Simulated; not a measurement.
# C2H6BN···HF: what the fields show

```json
{"atom": "B", "x (Å)": "-0.2090", "y (Å)": "-0.6271", "z (Å)": "-0.9255"}
{"atom": "F", "x (Å)": "1.1176", "y (Å)": "-1.4218", "z (Å)": "-1.7573"}
{"atom": "N", "x (Å)": "0.0860", "y (Å)": "-0.2955", "z (Å)": "0.3851"}
{"atom": "C", "x (Å)": "-0.7151", "y (Å)": "0.0260", "z (Å)": "1.5311"}
{"atom": "C", "x (Å)": "0.6654", "y (Å)": "0.6994", "z (Å)": "-0.5268"}
{"atom": "H", "x (Å)": "1.1416", "y (Å)": "-0.3348", "z (Å)": "-1.5879"}
{"atom": "H", "x (Å)": "-1.1584", "y (Å)": "-0.8496", "z (Å)": "-1.5976"}
{"atom": "H", "x (Å)": "-1.2216", "y (Å)": "-0.8772", "z (Å)": "1.8762"}
{"atom": "H", "x (Å)": "-1.4772", "y (Å)": "0.7859", "z (Å)": "1.3121"}
{"atom": "H", "x (Å)": "-0.0887", "y (Å)": "0.3958", "z (Å)": "2.3466"}
{"atom": "H", "x (Å)": "0.1223", "y (Å)": "1.6365", "z (Å)": "-0.6720"}
{"atom": "H", "x (Å)": "1.7373", "y (Å)": "0.8625", "z (Å)": "-0.3837"}
```

A transition-state structure; geometry: PBE0-D4/def2-TZVP.

Level of theory: RKS PBE0-D4/def2-TZVPP.

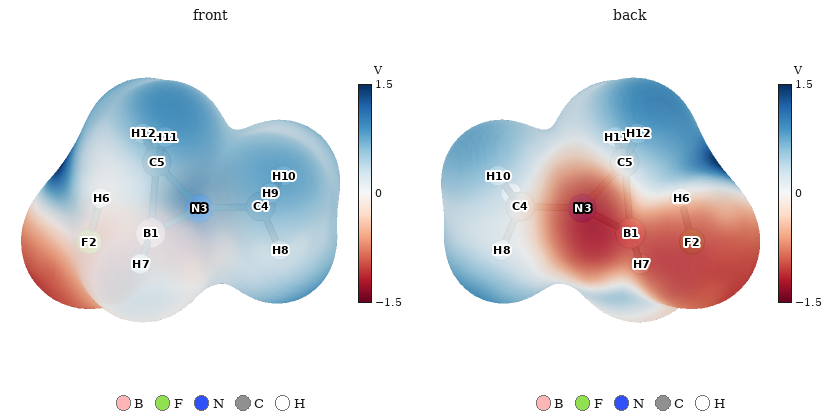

Figure 1. The electrostatic potential painted on the density surface at 0.002 e/bohr³, seen from the front and from behind; the colour scale runs from red (negative) to blue (positive).

Describe the electrostatic potential map.

Answer. The most negative region (about −1.2 V) lies over N3, the most positive (about +1.4 V) over H6. N3 is a likely acceptor of a hydrogen bond.

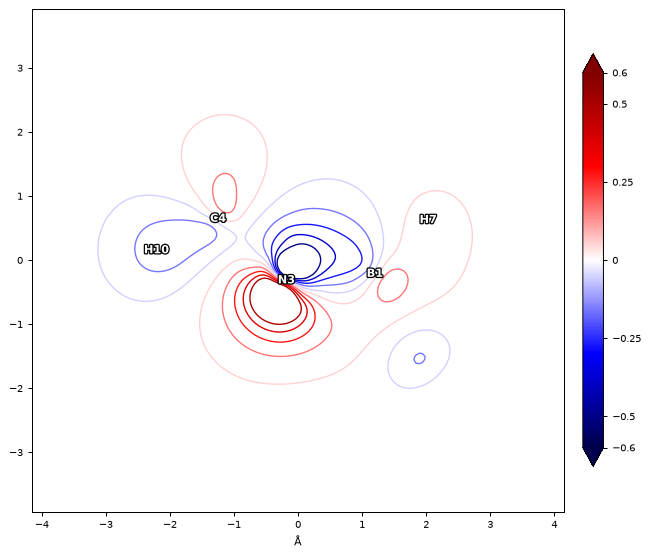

Figure 2. The HOMO on the plane of atoms B1, N3 and C4 (values in Å⁻³ᐟ²; the overall sign is arbitrary).

What is the character of this orbital?

Answer. By Hirshfeld shares it lies mainly on N3 (about 45 %), C5 (about 10 %), B1 (about 10 %) and C4 (about 10 %). Its energy is −7.06 eV.

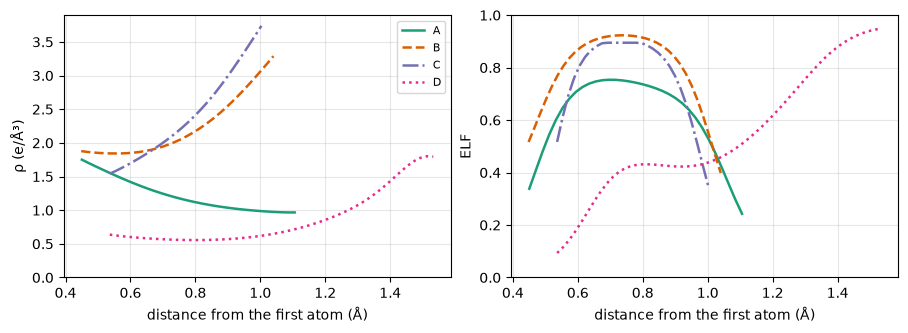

Figure 3. Total electron density and electron localisation function along straight lines between neighbouring atoms. The curves leave out the atomic cores.

Which curve belongs to which contact (B–H, B–N, C–B and C–N)? The first atom named is at distance zero.

Answer. Curve A: C–B (1.64 Å): ρ is about 1.1 e/Å³ halfway, with its minimum of 0.97 e/Å³ about 1.1 Å from C; the ELF peaks at about 0.75 between the atoms, as expected for localised, covalent bonding. Curve B: C–N (1.43 Å): ρ at the midpoint is about 2 e/Å³; the ELF peaks at about 0.90 between the atoms (localised, covalent bonding). Curve C: B–N (1.38 Å): ρ at the midpoint is about 2 e/Å³; the ELF peaks at about 0.90 between the atoms, as expected for a polar covalent bond. Curve D: B1···H6 (1.53 Å): the density falls to about 0.56 e/Å³ on the way; the ELF climbs to about 0.85 towards the hydrogen, as it does in any bond to H.

Run time: a run of the PBE0-D4/def2-TZVPP calculation behind this (12 atoms in its input) took 2.2 s on 4 threads of Arm Neoverse V2. Command: `dft run in.yaml --threads 4 --pin off --events-out ev --progress --plain --max-ram 9574MiB`. The host was shared with other jobs. The program was a development build.
